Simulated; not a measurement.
# Simulated STM of Pt(111)-(2x1)-Pb surface alloy

Wanted: filled- and empty-state images of Pt(111)-(2x1)-Pb surface alloy.

Calculated with an electronic-structure code; plane-wave DFT, PBE-D3(BJ), built-in PAW, in the first sound run; inputs show where later runs differ.

## 1. Starting point

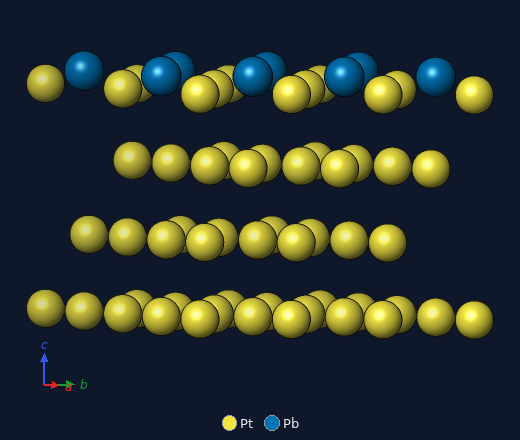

The cell as given, from the side, with the c axis up (platinum yellow, lead blue). 2×3×1 cells are drawn. Some periodic images of atoms are drawn too.

The cell holds 8 atoms: 7 Pt and 1 Pb. Cell: a = 5.544 Å, b = 2.772 Å, c = 24.250 Å, α = 90.0°, β = 90.0°, γ = 60.0°. Vacuum lies along c.

## 2. Relaxing the slab

The structure is relaxed first, because levels and dipoles at a surface follow the positions of the outer atoms.

File input.yaml:

```yaml
crystal:
  lattice:
    - [5.5437171645, 0.0, 0.0]
    - [1.3859292911, 2.4004999479, 0.0]
    - [0.0, 0.0, 24.2496391657]
  atoms:
    - { symbol: Pt, position: [0.0, 0.0, 0.3505206796] }
    - { symbol: Pt, position: [0.5, 0.0, 0.3505206796] }
    - { symbol: Pt, position: [0.16666667, 0.33333333, 0.4438504417] }
    - { symbol: Pt, position: [0.66666667, 0.33333333, 0.4438504417] }
    - { symbol: Pt, position: [0.33333333, 0.66666667, 0.5371802039] }
    - { symbol: Pt, position: [0.83333333, 0.66666667, 0.5371802039] }
    - { symbol: Pt, position: [0.0, 0.0, 0.630509966] }
    - { symbol: Pb, position: [0.5, 0.0, 0.6494793204] }
kpoints:
  mp_grid: { grid: [6, 11, 1] }
hamiltonian:
  xc: pbe
  dispersion: d3bj
scf:
  occupations: { method: fermi_dirac, width: 0.1 }
  convergence: { dr2_threshold: 1.0e-08 }
efield:
  axis: 3
  dipole_correction: true
  ramp_position: 0.97
  ramp_width: 0.06
relax:
  f_tol: 0.015
  max_steps: 90
  constraints: [{ sites: [0, 1, 2, 3] }]
output:
  write_potential: true
  write_density: true
  volumetric_format: npy
```

Launch:

```sh
dft run input.yaml --threads 4 --pin off --max-ram 6144MiB --backend cpu --events-out ev --progress --plain --runs-dir out
```

Numbers of over 12 decimals in the logs are rounded to 6 here.

The program printed:

```text
Warning: crystal.symmetry: narrowed to the stabiliser of the k-point mesh — unitary ops 2 → 1; excluded 1 operation that carries a point of the 6×11×1 mesh (shift [0, 0, 0]) off the mesh (the run samples exactly the mesh kpoints.mp_grid names, as under crystal.symmetry.detect: false, and its converged state has the mesh's symmetry, not the crystal's; ε∞, the Born charges and the force constants of a linear response (`dielectric:` by the response, `phonons.method: dfpt`) are averaged over those of the crystal's operations that the state keeps within a tolerance, where `mesh_tensors`, `unaveraged_element` or `gamma_mean_max_change_ev_ang2` stands beside them; [rest of the remark cut]
Engine: dft, aarch64-unknown-linux-gnu
Pseudopotentials: kind: paw
Pseudopotential: Pt, paw, valence charge 18, recommended cutoff 420 eV (normal), Pt.paw
Pseudopotential: Pb, paw, valence charge 14, recommended cutoff 420 eV (normal), Pb.paw
Functional definition: PBE
  parameter kappa = 0.804
  parameter beta = 0.066725
  exchange = pbe_x(kappa = kappa, mu = beta*pi^2/3)
  correlation = pbe_c(beta = beta)
Crystal: 8 atoms, lattice volume = 322.707 Å³
Basis set: ecut = 420 eV, 6341 PW (Γ), exchange–correlation on 80×40×360 points (8 copies of the dense FFT grid, shifted against one another)
Bands: 84, of which v1, the nominal top of the filled ones, is band 70 counted from 1 (69 counted from 0)
Symmetry: 1 space group operations
k-points: 34 of 66 (time reversal used)
Non-local potential: Pt, projectors of the file, l = 0: 3, l = 1: 2, l = 2: 2, l = 3: 1
Non-local potential: Pb, projectors of the file, l = 0: 2, l = 1: 2, l = 2: 2, l = 3: 2
PAW form: soft (Blöchl's): semilocal exchange-correlation on the pseudo side does not see the compensation charge
PAW one-centre angular grid: Pt, 590 points (default); XC on 64 Gauss nodes
PAW one-centre angular grid: Pb, 590 points (default); XC on 64 Gauss nodes
Initial density: superposition of atomic densities (neutral atoms: chi_scale 0, normalization atom), corrected by the library's trained network
Initial wavefunctions: pseudopotential atomic-orbital guess
Functional: x = pbe(κ = 0.804, μ = 0.219515), c = pbe(β = 0.066725)
SCF iter   1: F=—  HF=-99570.206916 eV  |F-HF|=—  |Δ(HF+E_count)|=         —  Δρ=7.14e-3  dr2=1.78e0  ethr=1.77e-3  p=0.096 e·Å  D=5.39e-2 V/Å  ΔV_dip=-1.31 eV  dr2_dipole=5.46e-1  V_vac-E_F(+/−)=3.93/5.23 eV  ⟨swp⟩=8.2  Hψ=13004  notcnv=0  defer=68
efield: sawtooth ramp at fractional position 0.9700 (set: `efield.ramp_position`, or a place that a band, a saddle search or an elastic batch's reference lends), width 0.0600; the density the first Hamiltonian is built on has a dipole p = 0.096 e·Å; the dipole correction subtracts the counter field D = 5.39e-2 V/Å, which shifts the + side's vacuum level by -1.31 eV against the − side's; the planar-averaged density in the ramp window peaks in size at 1.3e-5 e/Å³
preconditioner: auto → LDOS  [metal: Δε(μ)=0.005 eV  Ē_g=8.910 eV  σ=0.100 eV  W_gap=0.01  n_scr=58 (ndim 8)  ℏωp=18.9 eV  f_vac=0.559  D(μ)=10.77/eV (n_scr^D=66)  β→1.0]
SCF iter   2: F=—  HF=-99570.184220 eV  |F-HF|=—  |Δ(HF+E_count)|=   2.27e-2  Δρ=3.15e-3  dr2=1.33e-1  ethr=1.27e-3  p=0.126 e·Å  D=7.08e-2 V/Å  ΔV_dip=-1.72 eV  dr2_dipole=3.15e-2  V_vac-E_F(+/−)=3.92/5.64 eV  ⟨swp⟩=1.8  Hψ=3390  notcnv=0  defer=111
SCF iter   3: F=—  HF=-99570.183757 eV  |F-HF|=—  |Δ(HF+E_count)|=   4.62e-4  Δρ=1.80e-3  dr2=5.71e-2  ethr=9.52e-5  p=0.131 e·Å  D=7.35e-2 V/Å  ΔV_dip=-1.78 eV  dr2_dipole=4.83e-3  V_vac-E_F(+/−)=3.83/5.62 eV  ⟨swp⟩=2.0  Hψ=4233  notcnv=0  defer=115
SCF iter   4: F=—  HF=-99570.177715 eV  |F-HF|=—  |Δ(HF+E_count)|=   6.04e-3  Δρ=5.76e-4  dr2=2.49e-3  ethr=4.08e-5  p=0.133 e·Å  D=7.46e-2 V/Å  ΔV_dip=-1.81 eV  dr2_dipole=5.77e-6  V_vac-E_F(+/−)=3.88/5.69 eV  ⟨swp⟩=2.0  Hψ=4142  notcnv=0  defer=115
SCF iter   5: F=—  HF=-99570.177507 eV  |F-HF|=—  |Δ(HF+E_count)|=   2.08e-4  Δρ=2.59e-4  dr2=6.73e-4  ethr=1.78e-6  p=0.132 e·Å  D=7.42e-2 V/Å  ΔV_dip=-1.80 eV  dr2_dipole=3.10e-9  V_vac-E_F(+/−)=3.88/5.68 eV  ⟨swp⟩=3.0  Hψ=4992  notcnv=0  defer=115
SCF iter   6: F=—  HF=-99570.177470 eV  |F-HF|=—  |Δ(HF+E_count)|=   3.74e-5  Δρ=1.25e-4  dr2=2.13e-4  ethr=4.81e-7  p=0.132 e·Å  D=7.41e-2 V/Å  ΔV_dip=-1.80 eV  dr2_dipole=8.13e-8  V_vac-E_F(+/−)=3.88/5.67 eV  ⟨swp⟩=2.1  Hψ=3592  notcnv=0  defer=115
SCF iter   7: F=—  HF=-99570.177463 eV  |F-HF|=—  |Δ(HF+E_count)|=   6.46e-6  Δρ=5.88e-5  dr2=3.34e-5  ethr=1.52e-7  p=0.132 e·Å  D=7.40e-2 V/Å  ΔV_dip=-1.79 eV  dr2_dipole=2.16e-7  V_vac-E_F(+/−)=3.88/5.67 eV  ⟨swp⟩=1.2  Hψ=2736  notcnv=0  defer=115
SCF iter   8: F=—  HF=-99570.177470 eV  |F-HF|=—  |Δ(HF+E_count)|=   6.51e-6  Δρ=2.08e-5  dr2=3.64e-6  ethr=2.39e-8  p=0.132 e·Å  D=7.40e-2 V/Å  ΔV_dip=-1.79 eV  dr2_dipole=4.44e-9  V_vac-E_F(+/−)=3.88/5.67 eV  ⟨swp⟩=2.1  Hψ=3659  notcnv=0  defer=115
SCF iter   9: F=—  HF=-99570.177512 eV  |F-HF|=—  |Δ(HF+E_count)|=   4.17e-5  Δρ=5.35e-6  dr2=2.36e-7  ethr=2.60e-9  p=0.132 e·Å  D=7.40e-2 V/Å  ΔV_dip=-1.79 eV  dr2_dipole=1.61e-8  V_vac-E_F(+/−)=3.88/5.67 eV  ⟨swp⟩=2.1  Hψ=4089  notcnv=0  defer=112
SCF iter  10: F=—  HF=-99570.177512 eV  |F-HF|=—  |Δ(HF+E_count)|=   2.37e-7  Δρ=2.19e-6  dr2=3.73e-8  ethr=1.69e-10  p=0.132 e·Å  D=7.40e-2 V/Å  ΔV_dip=-1.79 eV  dr2_dipole=7.77e-10  V_vac-E_F(+/−)=3.88/5.67 eV  ⟨swp⟩=2.3  Hψ=4437  notcnv=0  defer=112
SCF iter  11: F=-99570.177512 eV  HF=-99570.177512 eV  |F-HF|=2.13e-8  |Δ(HF+E_count)|=   6.27e-8  Δρ=8.47e-7  dr2=4.63e-9  ethr=7.14e-12  p=0.132 e·Å  D=7.40e-2 V/Å  ΔV_dip=-1.79 eV  dr2_dipole=2.86e-15  V_vac-E_F(+/−)=3.88/5.67 eV  ⟨swp⟩=10.8  Hψ=20969  notcnv=0
SCF 1 converged in 11 iterations: F = -99570.177512 eV  dr2 = 4.63e-9
  greatest PAW one-centre occupation: 1.000 electrons in one spin orbital (limit 2), on the Pt atom at site 3 (counted from 0), in its partial waves of l = 0
relax step   1: F+E_penalty+E_count = -99570.17751186 eV  Δ(F+E_penalty+E_count) = +0.000e0 eV  max|allowed force component| = 3.706e-1 eV/Å  Δτ_max = 0.0000 Å  (11 SCF iters, accepted)
Initial density: handed on by an earlier stage of this run
Initial wavefunctions: those handed on with the density
iter 1 solved again at ethr=4.68e-5 eV; its pass at ethr=3.10e-3 eV (dr2=6.56e-2 eV) is discarded
SCF iter   1: F=—  HF=-99570.261360 eV  |F-HF|=—  |Δ(HF+E_count)|=         —  Δρ=4.80e-3  dr2=6.12e-2  ethr=4.68e-5  p=0.132 e·Å  D=7.40e-2 V/Å  ΔV_dip=-1.79 eV  dr2_dipole=3.71e-3  V_vac-E_F(+/−)=3.88/5.67 eV  ⟨swp⟩=2.0  Hψ=12602  notcnv=0  defer=95
[...]
SCF iter  11: F=-99570.274642 eV  HF=-99570.274642 eV  |F-HF|=2.59e-9  |Δ(HF+E_count)|=   2.44e-8  Δρ=8.01e-7  dr2=4.84e-9  ethr=7.14e-12  p=0.150 e·Å  D=8.40e-2 V/Å  ΔV_dip=-2.04 eV  dr2_dipole=3.79e-10  V_vac-E_F(+/−)=3.65/5.69 eV  ⟨swp⟩=9.9  Hψ=19351  notcnv=0
SCF 3 converged in 11 iterations: F = -99570.274642 eV  dr2 = 4.84e-9
relax step   3: F+E_penalty+E_count = -99570.27464181 eV  Δ(F+E_penalty+E_count) = -2.155e-2 eV  max|allowed force component| = 1.079e-1 eV/Å  Δτ_max = 0.1948 Å  (11 SCF iters, accepted)
[...]
relax step   4: F+E_penalty+E_count = -99570.27700390 eV  Δ(F+E_penalty+E_count) = -2.362e-3 eV  max|allowed force component| = 3.432e-2 eV/Å  Δτ_max = 0.0423 Å  (9 SCF iters, accepted)
[...]
relax step   5: F+E_penalty+E_count = -99570.27818323 eV  Δ(F+E_penalty+E_count) = -1.179e-3 eV  max|allowed force component| = 1.526e-2 eV/Å  Δτ_max = 0.0458 Å  (9 SCF iters, accepted)
SCF iter   1: F=—  HF=-99570.279201 eV  |F-HF|=—  |Δ(HF+E_count)|=         —  Δρ=1.51e-3  dr2=3.75e-3  ethr=2.62e-5  p=0.148 e·Å  D=8.32e-2 V/Å  ΔV_dip=-2.02 eV  dr2_dipole=1.04e-4  V_vac-E_F(+/−)=3.67/5.69 eV  ⟨swp⟩=4.9  Hψ=7698  notcnv=0  defer=127
efield: sawtooth ramp at fractional position 0.9700 (set: `efield.ramp_position`, or a place that a band, a saddle search or an elastic batch's reference lends), width 0.0600; the density the first Hamiltonian is built on has a dipole p = 0.148 e·Å; the dipole correction subtracts the counter field D = 8.32e-2 V/Å, which shifts the + side's vacuum level by -2.02 eV against the − side's; the planar-averaged density in the ramp window peaks in size at 1.8e-6 e/Å³
preconditioner: auto → LDOS  [metal: Δε(μ)=0.013 eV  Ē_g=8.815 eV  σ=0.100 eV  W_gap=0.03  n_scr=58 (ndim 8)  ℏωp=18.9 eV  f_vac=0.551  D(μ)=10.98/eV (n_scr^D=66)  β→1.0]
SCF iter   2: F=—  HF=-99570.278836 eV  |F-HF|=—  |Δ(HF+E_count)|=   3.65e-4  Δρ=5.52e-4  dr2=1.48e-3  ethr=2.68e-6  p=0.148 e·Å  D=8.31e-2 V/Å  ΔV_dip=-2.01 eV  dr2_dipole=1.33e-4  V_vac-E_F(+/−)=3.68/5.69 eV  ⟨swp⟩=2.1  Hψ=5191  notcnv=0  defer=127
SCF iter   3: F=—  HF=-99570.278445 eV  |F-HF|=—  |Δ(HF+E_count)|=   3.90e-4  Δρ=1.59e-4  dr2=1.82e-4  ethr=1.05e-6  p=0.148 e·Å  D=8.30e-2 V/Å  ΔV_dip=-2.01 eV  dr2_dipole=8.75e-6  V_vac-E_F(+/−)=3.68/5.69 eV  ⟨swp⟩=2.7  Hψ=4807  notcnv=0  defer=127
SCF iter   4: F=—  HF=-99570.278406 eV  |F-HF|=—  |Δ(HF+E_count)|=   3.91e-5  Δρ=5.76e-5  dr2=2.73e-5  ethr=1.30e-7  p=0.148 e·Å  D=8.30e-2 V/Å  ΔV_dip=-2.01 eV  dr2_dipole=1.63e-6  V_vac-E_F(+/−)=3.68/5.69 eV  ⟨swp⟩=2.9  Hψ=5382  notcnv=0  defer=127
SCF iter   5: F=—  HF=-99570.278395 eV  |F-HF|=—  |Δ(HF+E_count)|=   1.11e-5  Δρ=2.41e-5  dr2=4.05e-6  ethr=1.95e-8  p=0.148 e·Å  D=8.29e-2 V/Å  ΔV_dip=-2.01 eV  dr2_dipole=1.85e-7  V_vac-E_F(+/−)=3.68/5.69 eV  ⟨swp⟩=2.1  Hψ=4240  notcnv=0  defer=127
SCF iter   6: F=—  HF=-99570.278440 eV  |F-HF|=—  |Δ(HF+E_count)|=   4.48e-5  Δρ=1.18e-5  dr2=1.14e-6  ethr=2.89e-9  p=0.148 e·Å  D=8.29e-2 V/Å  ΔV_dip=-2.01 eV  dr2_dipole=1.56e-8  V_vac-E_F(+/−)=3.68/5.69 eV  ⟨swp⟩=2.0  Hψ=4095  notcnv=0  defer=127
SCF iter   7: F=—  HF=-99570.278440 eV  |F-HF|=—  |Δ(HF+E_count)|=   1.32e-7  Δρ=6.23e-6  dr2=2.85e-7  ethr=8.11e-10  p=0.148 e·Å  D=8.29e-2 V/Å  ΔV_dip=-2.01 eV  dr2_dipole=1.64e-9  V_vac-E_F(+/−)=3.68/5.69 eV  ⟨swp⟩=2.0  Hψ=4067  notcnv=0  defer=127
SCF iter   8: F=—  HF=-99570.278440 eV  |F-HF|=—  |Δ(HF+E_count)|=   1.21e-7  Δρ=1.60e-6  dr2=2.17e-8  ethr=2.03e-10  p=0.148 e·Å  D=8.29e-2 V/Å  ΔV_dip=-2.01 eV  dr2_dipole=3.40e-10  V_vac-E_F(+/−)=3.68/5.69 eV  ⟨swp⟩=2.1  Hψ=3758  notcnv=0  defer=127
SCF iter   9: F=-99570.278440 eV  HF=-99570.278440 eV  |F-HF|=6.23e-9  |Δ(HF+E_count)|=   1.60e-8  Δρ=6.00e-7  dr2=2.18e-9  ethr=7.14e-12  p=0.148 e·Å  D=8.29e-2 V/Å  ΔV_dip=-2.01 eV  dr2_dipole=3.44e-12  V_vac-E_F(+/−)=3.68/5.69 eV  ⟨swp⟩=10.2  Hψ=20161  notcnv=0
SCF 6 converged in 9 iterations: F = -99570.278440 eV  dr2 = 2.18e-9
relax step   6: F+E_penalty+E_count = -99570.27844034 eV  Δ(F+E_penalty+E_count) = -2.571e-4 eV  max|allowed force component| = 6.645e-3 eV/Å  Δτ_max = 0.0387 Å  (9 SCF iters, accepted)
NSCF: frozen V_eff on 34 k-points
the band table was solved once a step of the walk had ended and its energy, with any forces and stress, was formed, with the checks that follow a solve (15556 applications of the Hamiltonian). They found nothing against the state; the energy, forces and stress were not computed again (output.eigenvalues in the input reference)
WARN: The output density's exchange-correlation potential varies sharply where the density is thin. Do not read a vacuum level from v_tot or v_xc, or from such a field of the output density. On a cell that repeats whose density bears no net charge and no dipole along the vacuum's axis use v_es (v_loc + v_h of the components); under efield.dipole_correction with no amplitude use v_es + v_field, which holds any externa [...]
SCF converged after 9 iterations
Free energy (F): -99570.278440 eV
Harris-Foulkes:  -99570.278440 eV  (|F-HF|=6.23e-9)
Internal energy: -99569.924592 eV  (E = F + TS)
E sigma→0 (E₀):  -99570.101516 eV
Entropy (-TS):   -0.353848 eV (-44.231 meV/atom)
Fermi energy:    5.883689 eV
Dipole field:    D = 0.082947 V/Å  (p = 0.147927 e·Å, saw-weighted, corrected)
Work function:   Φ+ = 3.6780 eV   Φ− = 5.6895 eV
Levels:          The Fermi level and band energies are counted from a zero that moves with the ramp; work functions are not
--- Per-component energies (eV) ---
  E_band       = -3181.198767
  E_kinetic    = 4755.465348
  E_local      = -221060.478709  (includes V_loc(G=0)·N_el)
  E_nonlocal   = 1751.109065
  E_hartree    = 107989.777635
  E_xc         = -2051.678492
  E_vxc        = -2250.205708  (∫ρ·V_xc dr)
  E_paw        = -76586.855699  (= ΣΔE_a)
  E_vpaw       = -2359.532163  (= ΣTr[D̂ρ^β])
  E_aug_tail   = 0.001432  (compensation charges beyond the density's cutoff)
  E_efield     = 0.006135  (sawtooth field / dipole correction)
  E_vefield    = 2.882760  (∫n·V_field dr)
  E_ewald      = 85637.249053
  E_disp       = -4.520361  (pairwise vdW)
  E_smearing   = -0.353848  (= −TS)
  E_closure    = -0.000000  (closes the sum)
  Σ components = -99570.278440   (vs F -99570.278440, Δ=0.00e0)
--- Forces (eV/Å), atoms counted from 1 ---
  atom   1  Pt    -0.01499150     0.00538447    -0.37831855
  atom   2  Pt    -0.00490414     0.00262752    -0.29153076
  atom   3  Pt     0.13735215    -0.07862833     0.31097761
  atom   4  Pt    -0.11616313     0.06996638     0.35380959
  atom   5  Pt     0.00081982    -0.00013714    -0.00529733
  atom   6  Pt    -0.00147259     0.00043148     0.00382397
  atom   7  Pt    -0.00536100     0.00266605     0.00664547
  atom   8  Pb     0.00471856    -0.00230947    -0.00010608
  max |Σ_I F_I| component: 3.93e-6 eV/Å
--- Band table (eV; the first three rows and the last of 34) ---
  k-point 0: bands = [... 66 lower, 5.6829, 5.7152, 5.8611, 5.8642, 6.0592, 6.0676, 6.2272, 6.4969, ... 10 higher]
  k-point 1: bands = [... 66 lower, 5.2580, 5.4146, 5.6004, 5.6746, 5.7712, 6.0919, 6.2810, 6.9519, ... 10 higher]
  k-point 2: bands = [... 66 lower, 4.8665, 4.9966, 5.3791, 5.7578, 5.9766, 6.1625, 6.3404, 7.8135, ... 10 higher]
  k-point 33: bands = [... 66 lower, 5.6648, 5.9794, 6.0580, 6.2902, 7.1120, 7.4745, 8.5345, 8.8966, ... 10 higher]
--- Relaxed structure (6 steps of the walk, 6 accepted, 0 SCFs on fresh bases) ---
  F+E_penalty+E_count = -99570.27844034 eV   max|allowed force component| = 6.645e-3 eV/Å
  atoms:
    - { symbol: Pt, position: [0.0, 0.0, 0.350521] }
    - { symbol: Pt, position: [0.5, 0, 0.350521] }
    - { symbol: Pt, position: [0.166667, 0.333333, 0.443850] }
    - { symbol: Pt, position: [0.666667, 0.333333, 0.443850] }
    - { symbol: Pt, position: [0.336770, 0.663143, 0.541380] }
    - { symbol: Pt, position: [0.828274, 0.672522, 0.535913] }
    - { symbol: Pt, position: [-0.034671, 0.036484, 0.627677] }
    - { symbol: Pb, position: [0.466700, 0.034461, 0.663293] }
```

Run time: 2.7 min. Hardware: 4 threads of Arm Neoverse V1, shared host; peak memory 1.3 GiB; 11 min of CPU time.

Step by step:

```
step  energy less that of the first step (eV)  largest force component (eV/Å)
   1                                   0.0000                          0.3706
   2                                  -0.0756                          0.2567
   3                                  -0.0971                          0.1079
   4                                  -0.0995                          0.0343
   5                                  -0.1007                          0.0153
   6                                  -0.1009                          0.0066
```

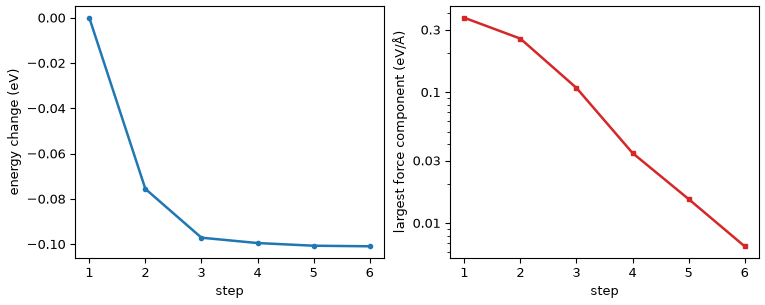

Energy and largest force along the relaxation.

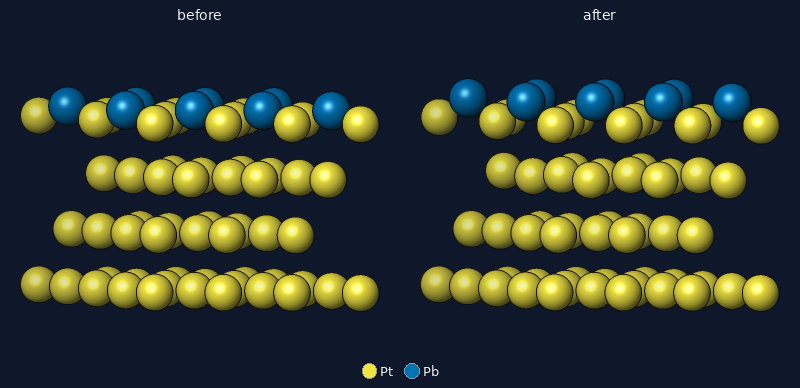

The structure before and after the relaxation, drawn at the same scale.

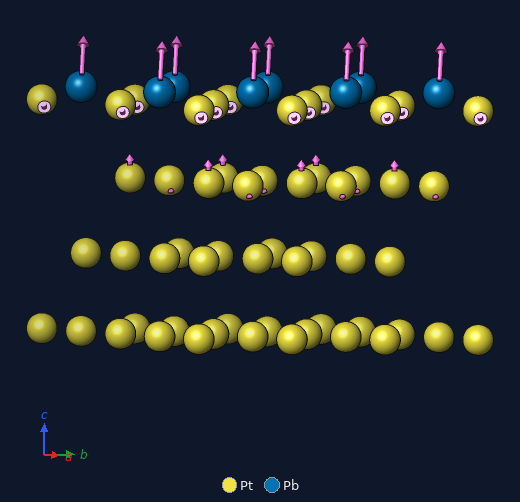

Displacements in the relaxation, exaggerated; the longest in the cell stands for 0.37 Å. 2×3×1 cells are drawn. Some periodic images of atoms are drawn too.

The atoms that moved most (Å):

```
atom      dx      dy      dz  length
 Pb8  -0.137   0.083   0.335   0.371
 Pt7  -0.142   0.088  -0.069   0.180
 Pt5   0.014  -0.008   0.102   0.103
 Pt6  -0.020   0.014  -0.031   0.039
```

Numbers from this step:

* energy at zero smearing: -99570.1015 eV
* work function, upper face: 3.678 eV
* work function, lower face: 5.689 eV
* dipole along the normal: 0.1479 e·Å
* step between the vacuum levels: -2.011 eV

The relaxation took 6 steps and lowered the energy by 0.10 eV; the largest force on the free atoms ends at 0.0066 eV/Å.

The work function of the upper face is 3.68 eV.

(Continued in part 2 of 3.)

[Logs are printed without paths, hosts, clocks, repeated set-up lines and the standing remarks that a program may print on its own settings, such as how far it seeks lower states.]

[Hosts, paths, dates, database ids (printed as entryN), source tags and the programs' standing remarks are cut or masked in the printed files.]
